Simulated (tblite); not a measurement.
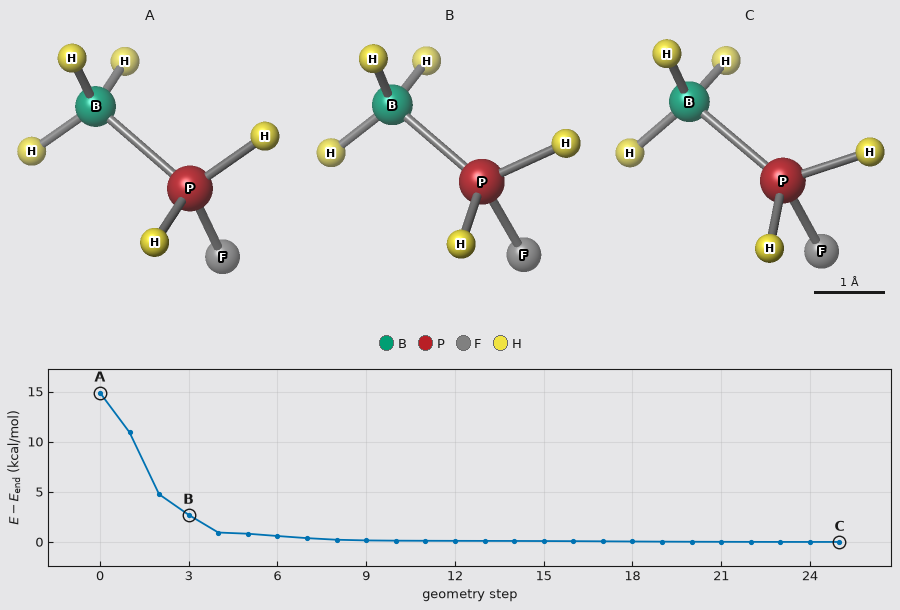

Frames of a relaxation of BPH5F, marked on the history of the run. The picture is a ball-and-stick view, seen from a free direction.

Method: tblite 0.8.0, GFN2-xTB geometry optimisation, gas phase. 

What happens along the run?

Answer. Over 25 geometry steps the energy falls by 14.9 kcal/mol. The largest moves after the best rigid fit, 0.24 Å, are those of H atoms. By element the largest moves are H 0.24 Å, F 0.18 Å, P 0.16 Å, B 0.12 Å. Some distances before and after: F–P 1.655 → 1.617 Å, H–P 1.411 → 1.395 Å, B–H 1.175 → 1.187 Å, B–P 1.906 → 1.898 Å. Among the angles between lasting bonds that change: B–P–H 108.9° → 125.3°, F–P–H 109.7° → 95.1°, H–P–H 109.3° → 96.7°. The run took 0.07 s on 1 thread of Arm Neoverse V1 (shared host). From step 0 to 3: the P atom moves most (0.16 Å), energy −12.2 kcal/mol. From step 3 to 25: H atoms move most (0.14 Å), energy −2.70 kcal/mol.

```csv
step,"E − E(0), kcal/mol"
0,0.00
1,-3.96
2,-10.13
3,-12.19
4,-13.95
5,-14.07
6,-14.30
7,-14.51
8,-14.67
9,-14.74
10,-14.76
11,-14.77
12,-14.78
13,-14.79
14,-14.79
15,-14.80
16,-14.81
17,-14.83
18,-14.84
19,-14.86
20,-14.87
21,-14.88
22,-14.88
23,-14.89
24,-14.89
25,-14.89
```
